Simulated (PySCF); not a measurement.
AtF (charge −1, doublet)

```xyz
2

At    0.0000    0.0000   -0.2017
F     0.0000    0.0000    2.2293
```

Core potentials replace the inner electrons of At.

All numbers below come from PBE0/aug-cc-pVDZ(-PP), non-relativistic Hamiltonian with scalar-relativistic core potentials where named, at a bond length of 2.431 Å (PySCF 2.14.0).

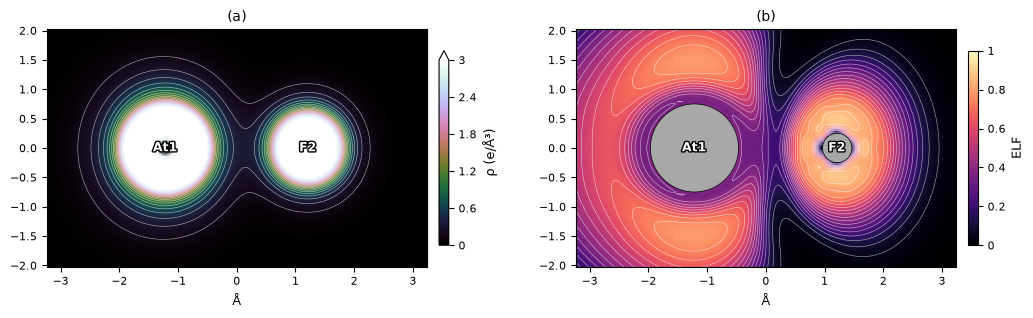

Figure 1. (a) electron density; (b) electron localisation function on a plane that holds the molecular axis. Grey discs cover the atomic cores in the ELF map.

**What do the fields say about this system?**

- Atoms in the plane: At and F.
- At–F (2.43 Å): ρ at the midpoint is about 0.4 e/Å³, with its minimum of 0.36 e/Å³ about 1.3 Å from At; the ELF is about 0.25 at the midpoint.

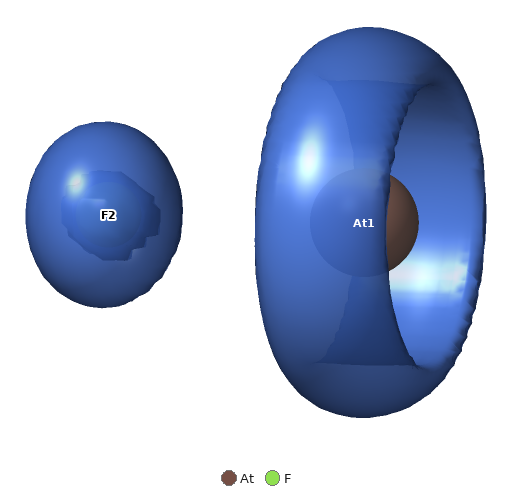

Figure 2. Isosurface of the ELF at 0.75 (blue), seen from one side. Only the valence region is drawn (cores and ρ < 0.01 e/Å³ removed).

**Where are the electrons localised?**

The ELF exceeds this value in one region wrapped around At (its valence shell) and one region wrapped around F (its valence shell).
